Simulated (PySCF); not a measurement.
| atom | x (Å) | y (Å) | z (Å) |
| --- | --- | --- | --- |
| O | -1.5043 | 2.8216 | -0.0261 |
| C | -1.1025 | 1.6997 | -0.0179 |
| O | -1.8866 | 0.6950 | 0.3689 |
| C | -1.3533 | -0.6142 | 0.5260 |
| C | -0.3836 | -0.9340 | -0.6037 |
| C | 0.6951 | 0.1483 | -0.6352 |
| C | 1.8449 | -0.0958 | 0.3522 |
| F | 1.3999 | -0.4433 | 1.6000 |
| O | 0.1541 | 1.4508 | -0.4224 |
| H | -0.8618 | -0.6852 | 1.5011 |
| H | -2.2183 | -1.2806 | 0.5137 |
| H | -0.9261 | -0.9342 | -1.5513 |
| H | 0.0689 | -1.9124 | -0.4518 |
| H | 1.1591 | 0.1953 | -1.6305 |
| H | 2.4725 | -0.9206 | 0.0016 |
| H | 2.4343 | 0.8184 | 0.4640 |

Geometry: GFN2-xTB, NEB image 0 of 0 to 8.

Computed with PBE0/pcSseg-1, SCF density, gas phase, non-relativistic (PySCF).

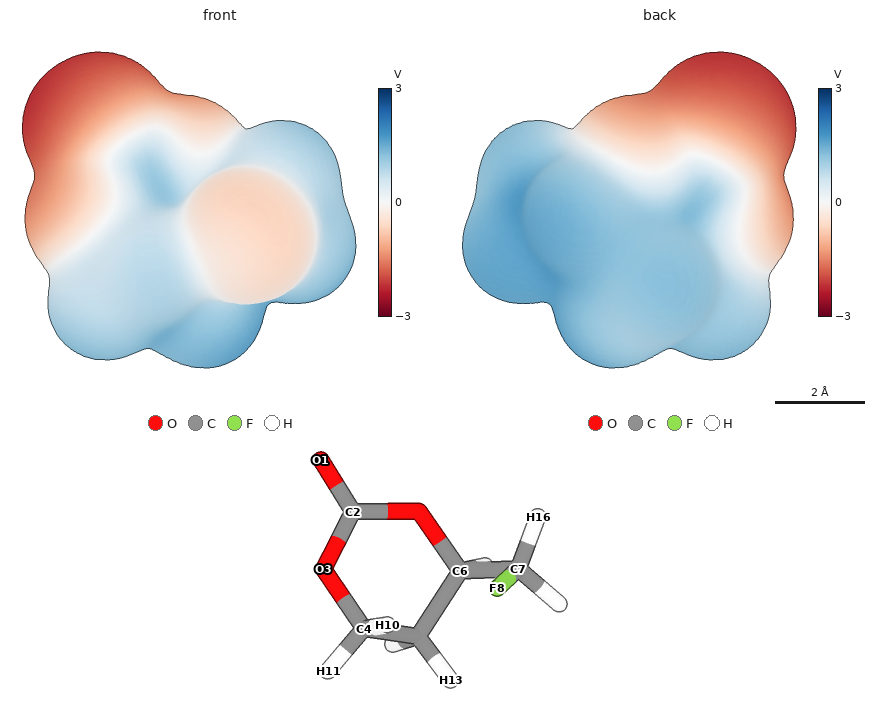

C$_{5}$H$_{7}$FO$_{3}$. The electrostatic potential painted on the density surface at 0.002 e/bohr³, seen from the front and from behind; red is negative and blue positive. The bare structure is drawn below in the same view.

Question: Describe the electrostatic potential map.

Answer: The most negative region (about −2.1 V, or −48 kcal/mol for a unit charge) lies over O1, the most positive (about +1.6 V, or +37 kcal/mol for a unit charge) over C6, C7, H14 and H15. O1 is a likely acceptor of a hydrogen bond.

Time and hardware: the PBE0/pcSseg-1 NMR shielding run behind this (16 atoms in its input) needed 35 s of wall time on one thread of Arm Neoverse V1, with a peak memory of 1 GiB. The host was shared, so the time is rough.
